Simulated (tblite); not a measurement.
**Run report: C₅H₁₁Al, saddle-point search**

- system: C₅H₁₁Al
- method: GFN2-xTB saddle search (eigenvector following) and harmonic vibrations, gas phase (tblite 0.8.0)

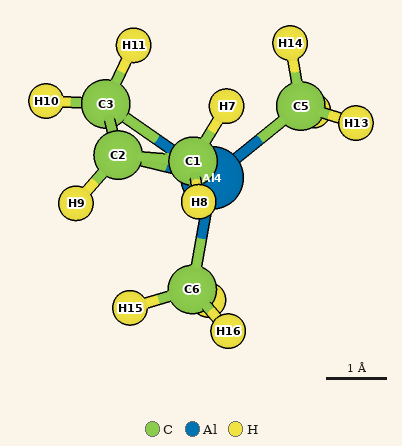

Figure 1. The input geometry (ball-and-stick view, seen at a tilt; atoms are numbered from 1 in the order of the input). Sticks mark near contacts. Bond lengths as drawn: Al–C 1.98 to 2.25 Å, C–C 1.40 to 1.41 Å and C–H 1.08 to 1.10 Å.

**The input**
```
{"job": {"xc": "GFN2-xTB", "basis": "xTB", "kind": "saddle"}, "charge": 0, "multiplicity": 1}
C      1.471753    -0.259555     0.982525
C      1.581131    -0.700460    -0.342797
C      0.579480    -1.497449    -0.935226
Al    -0.433929     0.258720    -0.035494
C     -1.907062    -0.385823     1.122945
C     -0.317237     1.971125    -1.034066
H      1.088116    -0.971732     1.709681
H      2.272364     0.351944     1.376424
H      2.261827    -0.163406    -0.996331
H      0.736605    -1.822534    -1.955625
H      0.171145    -2.289236    -0.309355
H     -2.882053    -0.169868     0.678542
H     -1.888602     0.132285     2.086008
H     -1.870505    -1.457750     1.334642
H      0.389699     1.932082    -1.869513
H      0.027348     2.774679    -0.375073
H     -1.280080     2.296980    -1.437288
```

The first line tells a small driver script what to run in tblite; the rest is the geometry in Å.

Machine: 1 CPU thread, shared host.

Run as:
```bash
OMP_NUM_THREADS=1 python <driver script> task.json out
```

**Output**
```
step      E/eV     max force
  0    -470.49546   0.0844
  1    -470.49708   0.1369
  2    -470.49611   0.2077
  3    -470.49610   0.1106
  4    -470.49682   0.1192
  5    -470.49695   0.1276
  6    -470.49840   0.1192
  7    -470.49859   0.0504
  8    -470.49913   0.0173
  9    -470.49769   0.2139
 10    -470.49930   0.0334
 11    -470.49967   0.0071
 12    -470.49966   0.0824
 13    -470.49979   0.0096
 14    -470.49989   0.0173
 15    -470.49998   0.0172
 16    -470.50009   0.0087
 17    -470.50023   0.0234
 18    -470.50035   0.0242
 19    -470.50037   0.0478
 20    -470.50044   0.0356
 21    -470.50059   0.0272
 22    -470.50063   0.0028
lowest wavenumbers (cm-1): -199.6 23.3 45.6 98.4 121.3 148.0
```

**Trajectory as extended XYZ (Å, eV, eV/Å), 12 frames, from step=0 to step=22**
```
17
Properties=species:S:1:pos:R:3:forces:R:3 step=0 energy=-470.49546
C     1.4718   -0.2596    0.9825    0.0560  -0.0060   0.0250
C     1.5811   -0.7005   -0.3428    0.0160  -0.0200   0.0050
C     0.5795   -1.4974   -0.9352   -0.0310   0.0660   0.0380
Al   -0.4339    0.2587   -0.0355   -0.0440  -0.0310  -0.0650
C    -1.9071   -0.3858    1.1229    0.0080   0.0050   0.0090
C    -0.3172    1.9711   -1.0341    0.0080  -0.0020   0.0150
H     1.0881   -0.9717    1.7097   -0.0040  -0.0010  -0.0150
H     2.2724    0.3519    1.3764   -0.0060  -0.0080   0.0120
H     2.2618   -0.1634   -0.9963   -0.0060  -0.0220  -0.0190
H     0.7366   -1.8225   -1.9556    0.0110   0.0220   0.0050
H     0.1711   -2.2892   -0.3094    0.0030   0.0020  -0.0060
H    -2.8821   -0.1699    0.6785    0.0160  -0.0120  -0.0100
H    -1.8886    0.1323    2.0860   -0.0130  -0.0080   0.0160
H    -1.8705   -1.4578    1.3346   -0.0080   0.0070   0.0060
H     0.3897    1.9321   -1.8695   -0.0200  -0.0070   0.0010
H     0.0273    2.7747   -0.3751   -0.0090   0.0230  -0.0170
H    -1.2801    2.2970   -1.4373    0.0220  -0.0090  -0.0010
17
Properties=species:S:1:pos:R:3:forces:R:3 step=2 energy=-470.49611
C     1.4706   -0.2953    1.0062    0.0220  -0.0050   0.0110
C     1.5854   -0.7043   -0.3365   -0.0120  -0.0060  -0.0060
C     0.5752   -1.4549   -0.9587    0.0060  -0.0020   0.0160
Al   -0.4100    0.2952    0.0156   -0.0090   0.0100  -0.0180
C    -1.8866   -0.3712    1.1585    0.0520   0.0120  -0.0300
C    -0.3249    1.9678   -1.0535   -0.0810   0.1380  -0.0080
H     1.0792   -1.0360    1.7023    0.0050   0.0150  -0.0150
H     2.2925    0.2711    1.4267   -0.0260  -0.0170  -0.0170
H     2.2855   -0.1683   -0.9704   -0.0080  -0.0090   0.0010
H     0.7210   -1.7378   -1.9932    0.0030   0.0090   0.0230
H     0.1262   -2.2509   -0.3671    0.0130   0.0230  -0.0140
H    -2.8543   -0.2000    0.6860   -0.0690   0.0140  -0.0470
H    -1.9130    0.1620    2.1103    0.0020   0.0470   0.0690
H    -1.8217   -1.4347    1.3929    0.0130  -0.0730   0.0120
H     0.4387    1.9158   -1.8401   -0.0560   0.0290   0.0600
H    -0.0828    2.8432   -0.4319   -0.0380  -0.1480  -0.1280
H    -1.2809    2.1983   -1.5470    0.1830  -0.0370   0.0910
17
Properties=species:S:1:pos:R:3:forces:R:3 step=4 energy=-470.49682
C     1.4721   -0.2826    1.0081   -0.0010   0.0120   0.0130
C     1.5883   -0.6981   -0.3322    0.0060   0.0030  -0.0040
C     0.5841   -1.4594   -0.9469   -0.0100  -0.0030  -0.0100
Al   -0.4103    0.2940    0.0183   -0.0030   0.0030   0.0020
C    -1.8987   -0.3810    1.1415    0.0210   0.0240  -0.0110
C    -0.3212    1.9690   -1.0448    0.0060   0.0720  -0.0460
H     1.0883   -1.0224    1.7077   -0.0060  -0.0110   0.0090
H     2.2895    0.2915    1.4233    0.0080   0.0050   0.0050
H     2.2820   -0.1606   -0.9706    0.0100   0.0050  -0.0080
H     0.7309   -1.7475   -1.9789    0.0000  -0.0020  -0.0110
H     0.1411   -2.2526   -0.3499   -0.0090  -0.0100   0.0090
H    -2.8623   -0.2071    0.6575   -0.0210   0.0050  -0.0200
H    -1.9360    0.1484    2.0970    0.0000   0.0170   0.0210
H    -1.8358   -1.4466    1.3706    0.0090  -0.0440   0.0110
H     0.3503    1.8742   -1.9085   -0.0520   0.0220   0.0760
H     0.0419    2.8223   -0.4575   -0.0420  -0.0900  -0.0660
H    -1.3042    2.2585   -1.4347    0.0850  -0.0070   0.0320
17
Properties=species:S:1:pos:R:3:forces:R:3 step=6 energy=-470.49840
C     1.4812   -0.2896    0.9944    0.0010  -0.0030  -0.0020
C     1.5805   -0.7089   -0.3462   -0.0030  -0.0010   0.0000
C     0.5626   -1.4616   -0.9515    0.0040   0.0000   0.0030
Al   -0.4086    0.2967    0.0192   -0.0030  -0.0010   0.0010
C    -1.8934   -0.3807    1.1443   -0.0690  -0.0290   0.0450
C    -0.3138    1.9803   -1.0291   -0.0010   0.0000   0.0020
H     1.0971   -1.0239    1.7003    0.0020   0.0030  -0.0030
H     2.3072    0.2795    1.4005   -0.0030  -0.0030  -0.0020
H     2.2745   -0.1799   -0.9923   -0.0010  -0.0010   0.0010
H     0.6979   -1.7522   -1.9848    0.0000   0.0020   0.0040
H     0.1174   -2.2508   -0.3496    0.0020   0.0040  -0.0030
H    -2.8484   -0.3247    0.6075    0.0970  -0.0130   0.0680
H    -2.0100    0.2345    2.0451   -0.0020  -0.0680  -0.0870
H    -1.7623   -1.4180    1.4759   -0.0250   0.1110  -0.0260
H     0.4167    1.9219   -1.8426    0.0050   0.0010  -0.0030
H    -0.0242    2.8353   -0.4107    0.0000  -0.0010   0.0010
H    -1.2747    2.2421   -1.4805   -0.0010   0.0000   0.0000
17
Properties=species:S:1:pos:R:3:forces:R:3 step=8 energy=-470.49913
C     1.4851   -0.2869    0.9894    0.0000   0.0000   0.0000
C     1.5793   -0.7110   -0.3497    0.0000   0.0000   0.0000
C     0.5585   -1.4648   -0.9486    0.0000   0.0010  -0.0010
Al   -0.4085    0.2962    0.0191   -0.0010   0.0010   0.0000
C    -1.8943   -0.3816    1.1428   -0.0050   0.0030   0.0030
C    -0.3119    1.9822   -1.0248   -0.0070   0.0090  -0.0040
H     1.1030   -1.0180    1.6995   -0.0010  -0.0020   0.0010
H     2.3126    0.2834    1.3904    0.0010   0.0000   0.0010
H     2.2714   -0.1852   -1.0001    0.0010   0.0000  -0.0010
H     0.6903   -1.7595   -1.9811    0.0000   0.0000  -0.0020
H     0.1152   -2.2515   -0.3423   -0.0010  -0.0010   0.0000
H    -2.8451   -0.3296    0.6053    0.0060  -0.0030   0.0030
H    -2.0164    0.2331    2.0393   -0.0010  -0.0030  -0.0070
H    -1.7639   -1.4144    1.4768    0.0000   0.0050   0.0020
H     0.4350    1.9335   -1.8243   -0.0050   0.0030   0.0060
H    -0.0432    2.8383   -0.3979   -0.0030  -0.0090  -0.0080
H    -1.2672    2.2358   -1.4938    0.0160  -0.0030   0.0060
17
Properties=species:S:1:pos:R:3:forces:R:3 step=10 energy=-470.49930
C     1.4885   -0.2859    0.9852    0.0000   0.0000   0.0000
C     1.5775   -0.7132   -0.3531    0.0000   0.0000   0.0000
C     0.5533   -1.4668   -0.9470    0.0000   0.0000  -0.0010
Al   -0.4087    0.2964    0.0190    0.0010   0.0000   0.0000
C    -1.8952   -0.3833    1.1405    0.0190   0.0060  -0.0120
C    -0.3090    1.9858   -1.0191    0.0000  -0.0010   0.0000
H     1.1074   -1.0143    1.6985    0.0000  -0.0010   0.0000
H     2.3176    0.2848    1.3820    0.0000  -0.0010   0.0010
H     2.2684   -0.1901   -1.0070    0.0000   0.0000   0.0000
H     0.6818   -1.7644   -1.9791    0.0000   0.0000  -0.0010
H     0.1113   -2.2518   -0.3374    0.0000   0.0000  -0.0010
H    -2.8405   -0.3586    0.5936   -0.0240   0.0000  -0.0190
H    -2.0369    0.2463    2.0221   -0.0030   0.0230   0.0240
H    -1.7516   -1.4060    1.4964    0.0090  -0.0260   0.0100
H     0.4438    1.9420   -1.8131    0.0000   0.0000   0.0000
H    -0.0469    2.8400   -0.3874   -0.0010   0.0010   0.0010
H    -1.2608    2.2390   -1.4940   -0.0010   0.0000  -0.0010
17
Properties=species:S:1:pos:R:3:forces:R:3 step=12 energy=-470.49966
C     1.4932   -0.2950    0.9809    0.0010   0.0000  -0.0010
C     1.5746   -0.7176   -0.3590    0.0000   0.0000   0.0000
C     0.5437   -1.4635   -0.9521    0.0000   0.0000   0.0000
Al   -0.4065    0.2986    0.0220   -0.0020   0.0000   0.0010
C    -1.8929   -0.3816    1.1431   -0.0500  -0.0130   0.0330
C    -0.3050    1.9912   -1.0104    0.0020  -0.0040   0.0010
H     1.1102   -1.0233    1.6931    0.0000   0.0000   0.0000
H     2.3264    0.2703    1.3768    0.0000   0.0000   0.0000
H     2.2657   -0.1957   -1.0136    0.0000   0.0000   0.0000
H     0.6672   -1.7574   -1.9859    0.0000   0.0000   0.0000
H     0.1007   -2.2494   -0.3443    0.0000   0.0000   0.0000
H    -2.8239   -0.4394    0.5677    0.0650  -0.0010   0.0500
H    -2.0914    0.2988    1.9792    0.0070  -0.0560  -0.0600
H    -1.7093   -1.3742    1.5689   -0.0220   0.0690  -0.0230
H     0.4617    1.9563   -1.7912    0.0040   0.0000  -0.0030
H    -0.0636    2.8474   -0.3735    0.0010   0.0040   0.0050
H    -1.2508    2.2345   -1.5017   -0.0060   0.0010  -0.0030
17
Properties=species:S:1:pos:R:3:forces:R:3 step=14 energy=-470.49989
C     1.4920   -0.2940    0.9822    0.0000   0.0000   0.0000
C     1.5753   -0.7166   -0.3576    0.0000   0.0000   0.0000
C     0.5459   -1.4637   -0.9516    0.0000   0.0000   0.0000
Al   -0.4068    0.2982    0.0216   -0.0010   0.0000   0.0000
C    -1.8935   -0.3818    1.1425   -0.0100  -0.0020   0.0070
C    -0.3058    1.9902   -1.0119    0.0000   0.0020   0.0000
H     1.1092   -1.0228    1.6941    0.0000   0.0000   0.0000
H     2.3244    0.2721    1.3790    0.0000   0.0000   0.0000
H     2.2665   -0.1939   -1.0115    0.0000   0.0000   0.0000
H     0.6707   -1.7576   -1.9852    0.0000   0.0000   0.0000
H     0.1030   -2.2497   -0.3441    0.0000   0.0000   0.0000
H    -2.8254   -0.4290    0.5717    0.0140  -0.0020   0.0100
H    -2.0846    0.2910    1.9837    0.0000  -0.0100  -0.0130
H    -1.7158   -1.3773    1.5591   -0.0040   0.0140  -0.0030
H     0.4543    1.9513   -1.7993   -0.0010   0.0010   0.0020
H    -0.0546    2.8454   -0.3771   -0.0010  -0.0020  -0.0010
H    -1.2548    2.2381   -1.4954    0.0030   0.0000   0.0010
17
Properties=species:S:1:pos:R:3:forces:R:3 step=16 energy=-470.50009
C     1.4957   -0.2950    0.9784    0.0000   0.0000   0.0000
C     1.5736   -0.7188   -0.3611    0.0000   0.0000   0.0000
C     0.5406   -1.4643   -0.9514    0.0000   0.0000   0.0000
Al   -0.4064    0.2987    0.0223    0.0000   0.0000   0.0000
C    -1.8937   -0.3824    1.1416   -0.0050  -0.0010   0.0030
C    -0.3031    1.9934   -1.0063    0.0000   0.0050  -0.0020
H     1.1132   -1.0220    1.6922    0.0000   0.0000   0.0000
H     2.3300    0.2702    1.3721    0.0000   0.0000   0.0000
H     2.2639   -0.1982   -1.0178    0.0000   0.0000   0.0000
H     0.6619   -1.7596   -1.9850    0.0000   0.0000   0.0000
H     0.0986   -2.2494   -0.3418    0.0000   0.0000   0.0000
H    -2.8173   -0.4617    0.5612    0.0070  -0.0010   0.0050
H    -2.1082    0.3068    1.9634    0.0000  -0.0050  -0.0070
H    -1.7027   -1.3639    1.5842   -0.0020   0.0070  -0.0010
H     0.4651    1.9599   -1.7862   -0.0040   0.0010   0.0050
H    -0.0626    2.8485   -0.3670   -0.0020  -0.0050  -0.0040
H    -1.2486    2.2378   -1.4988    0.0060  -0.0010   0.0030
17
Properties=species:S:1:pos:R:3:forces:R:3 step=18 energy=-470.50035
C     1.5038   -0.2961    0.9692    0.0000  -0.0010  -0.0010
C     1.5702   -0.7238   -0.3690   -0.0010   0.0000   0.0000
C     0.5290   -1.4665   -0.9500    0.0010   0.0000   0.0000
Al   -0.4057    0.2993    0.0235    0.0000   0.0010   0.0000
C    -1.8942   -0.3833    1.1403   -0.0150  -0.0030   0.0100
C    -0.2978    1.9998   -0.9950    0.0040   0.0120  -0.0080
H     1.1224   -1.0183    1.6884    0.0000   0.0000   0.0000
H     2.3423    0.2680    1.3555   -0.0010  -0.0010   0.0000
H     2.2581   -0.2084   -1.0322   -0.0010   0.0000   0.0000
H     0.6430   -1.7659   -1.9834    0.0000   0.0000   0.0010
H     0.0896   -2.2489   -0.3350    0.0000   0.0000   0.0000
H    -2.8023   -0.5174    0.5446    0.0190   0.0010   0.0150
H    -2.1487    0.3322    1.9280    0.0030  -0.0170  -0.0170
H    -1.6813   -1.3397    1.6268   -0.0070   0.0190  -0.0070
H     0.4957    1.9821   -1.7502   -0.0150   0.0020   0.0140
H    -0.0925    2.8561   -0.3446   -0.0040  -0.0130  -0.0130
H    -1.2313    2.2306   -1.5169    0.0160  -0.0010   0.0070
17
Properties=species:S:1:pos:R:3:forces:R:3 step=20 energy=-470.50044
C     1.5108   -0.2936    0.9608    0.0000  -0.0020  -0.0010
C     1.5674   -0.7276   -0.3754   -0.0010   0.0000   0.0010
C     0.5202   -1.4706   -0.9464    0.0020   0.0010   0.0000
Al   -0.4059    0.2992    0.0234    0.0010   0.0010  -0.0010
C    -1.8962   -0.3856    1.1365    0.0050   0.0020  -0.0020
C    -0.2931    2.0053   -0.9849    0.0070   0.0200  -0.0130
H     1.1316   -1.0107    1.6862    0.0000   0.0000  -0.0010
H     2.3522    0.2716    1.3391   -0.0020  -0.0010   0.0000
H     2.2522   -0.2171   -1.0456   -0.0010  -0.0010   0.0010
H     0.6278   -1.7761   -1.9786    0.0000   0.0010   0.0010
H     0.0841   -2.2496   -0.3244    0.0010   0.0010  -0.0020
H    -2.7908   -0.5571    0.5318   -0.0050  -0.0020  -0.0050
H    -2.1793    0.3446    1.8991   -0.0020   0.0070   0.0050
H    -1.6706   -1.3225    1.6522    0.0030  -0.0060   0.0040
H     0.5158    1.9985   -1.7245   -0.0270   0.0030   0.0230
H    -0.1079    2.8597   -0.3252   -0.0060  -0.0220  -0.0230
H    -1.2182    2.2315   -1.5239    0.0250  -0.0020   0.0130
17
Properties=species:S:1:pos:R:3:forces:R:3 step=22 energy=-470.50063
C     1.5126   -0.2985    0.9598    0.0000   0.0000   0.0000
C     1.5664   -0.7287   -0.3775    0.0000   0.0000   0.0000
C     0.5167   -1.4677   -0.9491    0.0000   0.0000   0.0000
Al   -0.4049    0.3003    0.0253    0.0000   0.0000   0.0000
C    -1.8958   -0.3849    1.1374   -0.0020   0.0000   0.0010
C    -0.2912    2.0076   -0.9809    0.0000   0.0000   0.0000
H     1.1322   -1.0165    1.6835    0.0000   0.0000   0.0000
H     2.3556    0.2636    1.3389    0.0000   0.0000   0.0000
H     2.2515   -0.2178   -1.0471    0.0000   0.0000   0.0000
H     0.6225   -1.7706   -1.9824    0.0000   0.0000   0.0000
H     0.0802   -2.2478   -0.3289    0.0000   0.0000   0.0000
H    -2.7756   -0.6013    0.5247    0.0020   0.0000   0.0020
H    -2.2104    0.3639    1.8694    0.0000  -0.0020  -0.0020
H    -1.6546   -1.2977    1.6888   -0.0010   0.0020  -0.0010
H     0.5145    1.9996   -1.7223    0.0000   0.0000   0.0000
H    -0.1030    2.8611   -0.3226    0.0000   0.0000   0.0000
H    -1.2167    2.2355   -1.5170    0.0000   0.0000   0.0000
```

**Results in brief**

```csv
quantity,value
outcome,converged
total energy,−470.5006 eV
point group,C1
wall time,4.9 s
peak memory,0.2 GiB
```

Hardware used: one thread of Arm Neoverse V2. The machine was shared with other jobs.
